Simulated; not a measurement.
## Electronic structure of CF2Ge (SMILES F[C](F)=[Ge]) in real space

Input

```
crystal:
  periodic: [false, false, false]
  atoms:
    - {symbol: C, position_ang: [-1.652679, 0.552065, 0.708867]}
    - {symbol: F, position_ang: [-1.340118, 0.871032, -0.549579]}
    - {symbol: F, position_ang: [-1.848722, -0.765665, 0.799724]}
    - {symbol: Ge, position_ang: [-1.794291, 1.766712, 2.128381]}
basis:
  gaussian: {orbitals: def2-TZVPD}
hamiltonian: {xc: pbe0}
output: {forces: true, orbitals: {seedname: orbitals}}
```

Command:

```sh
dft run input.yaml --threads 1 --pin off --max-ram 2610MiB --events-out events.jsonl --progress --plain --runs-dir runs
```

Geometry: B3LYP/6-31G*.

Computed with isolated molecule in a Gaussian basis; Kohn-Sham density functional theory, functional PBE0.

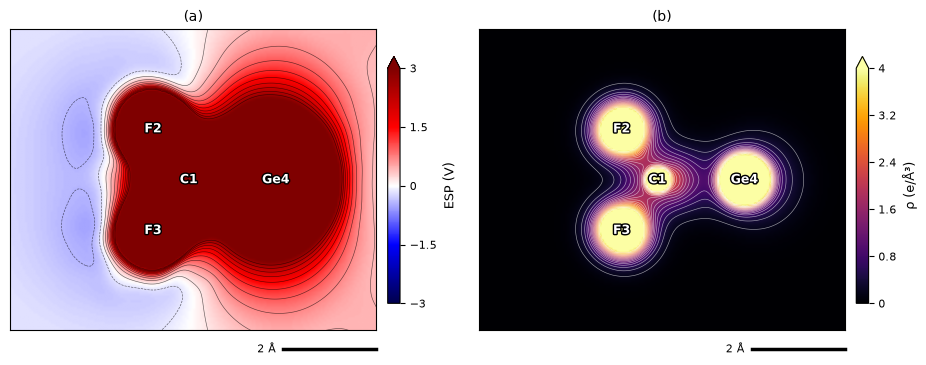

Figure 1. (a) electrostatic potential; (b) electron density on the molecular plane.

Question: What does the map show?

Answer: The section cuts through C, F and Ge sites.
C–F (1.34 Å): the density is about 2.4 e/Å³ at the midpoint.
C–Ge (1.87 Å): ρ at the midpoint is about 0.94 e/Å³.
In this plane, outside the dense part of the molecule, the potential is most negative (−0.5 V) near F2 and F3.

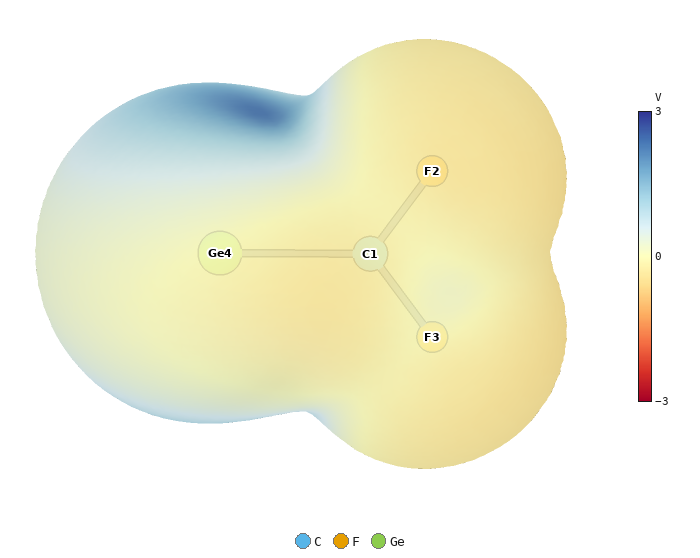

Figure 2. The molecular electrostatic potential painted on the density surface at 0.001 e/bohr³, seen at a tilt; red is negative and blue positive.

Question: Describe the electrostatic potential map.

Answer: The most negative region (about −0.5 V) lies over F2 and F3, the most positive (about +2.3 V) over Ge4.

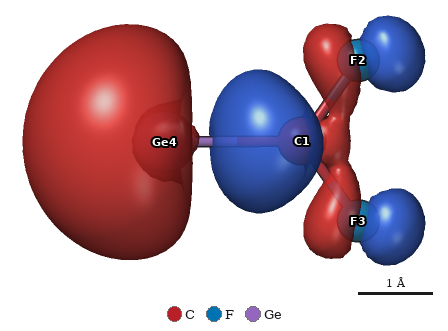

Figure 3. The HOMO−1 at ±0.1 Å⁻³ᐟ² (blue and red are the two phases), seen at a tilt.

Question: Describe this orbital and give its energy.

Answer: Its weight (Hirshfeld) is mainly on Ge4 (about 65 %), C1 (about 20 %), F2 (about 5 %) and F3 (about 5 %); it is symmetric in the molecular plane (an in-plane orbital: σ, lone-pair or in-plane π type). Its energy is −8.75 eV.

Timing: the run behind this (4 atoms in its input) took 6.9 s of wall time on one thread of Arm Neoverse V1. The host was shared, so the time is rough. The program was a development build.
